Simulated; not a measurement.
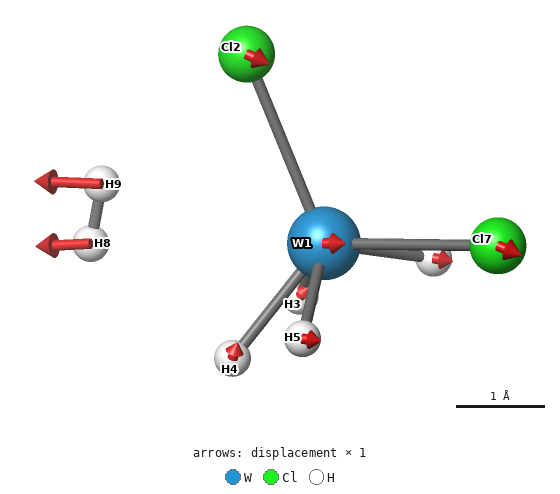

A relaxation of WH₆Cl₂. The starting structure is drawn; red arrows show the displacements, at their true length. The two geometries are superimposed by the best rigid fit.

The picture is a ball-and-stick view, seen at a tilt.

The run was meant to prepare an end point of a later path (reaction) calculation, from a guessed geometry; whether the relaxed structure still is that end point isn't judged here.

Computed with RKS PBE0-D4/def2-SVP. (no spin polarisation; force threshold 0.03 eV/Å; at most 50 steps)

### Atoms of which element are displaced furthest, and by how much?

Hydrogen: up to 0.85 Å, against 0.31 Å for chlorine.

### What happened in the run?

Over 5 geometry steps the energy falls by 21.5 kJ/mol. Largest force component: 1.3 eV/Å at the start, 0.026 eV/Å at the end. An H atom moves most after the best rigid fit: 0.85 Å. By element the largest moves are H 0.85 Å, Cl 0.31 Å, W 0.28 Å. Some distances before and after: H–W 2.809 → 3.924 Å, H–W 2.921 → 3.912 Å, Cl–W 2.342 → 2.229 Å, H–H 0.720 → 0.761 Å. Bond angles that change, for instance: Cl–W–H 119.8° → 109.6°, Cl–W–H 112.6° → 106.1°, H–W–Cl 125.5° → 130.9°.

Limits of the set-up: the start holds two separate molecules, 2.3 Å apart at their closest, whose relative position is a soft coordinate.

Cost: the PBE0-D4/def2-SVP relaxation behind this (9 atoms in its input) took 26 s of wall time on 2 threads of Intel Xeon Platinum 8259CL (Skylake/Cascade Lake), with a peak memory of 0.24 GiB. Command: `dft run input.yaml --threads 2 --pin off --max-ram 3072MiB --backend cpu --events-out ev --progress --plain --runs-dir out`. The host was shared, and the program was a development build.
